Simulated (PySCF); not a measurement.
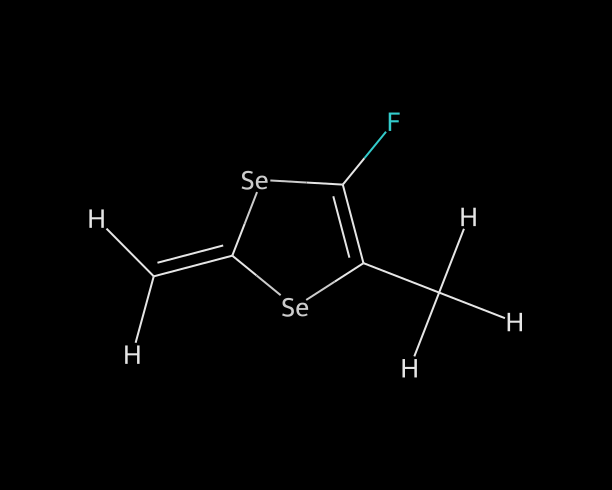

The computed structure is the end point of a GFN2-xTB optimisation. No frequency run is at hand to confirm it as a minimum. Level of theory: ωB97X-D/def2-SVPD, gas phase (PySCF 2.14.0). Excitations: vertical, linear response.

Estimate the HOMO–LUMO gap.

7.78 eV.

Give the dipole moment at this level.

1.02 D.

Give the HOMO energy (Kohn–Sham orbital) at this level.

−7.38 eV.

Give the brightest of the 8 lowest singlets at this level.

4.82 eV.

The geometry is semi-empirical. Around Se such bond lengths and angles can be off by a tenth of an ångström or more and by several degrees, and values that hang on the shape move with them.

Timing: the TDDFT wB97X-D/def2-SVPD run behind this (13 atoms in its input) took 86 s of wall time on one thread (processor not recorded).
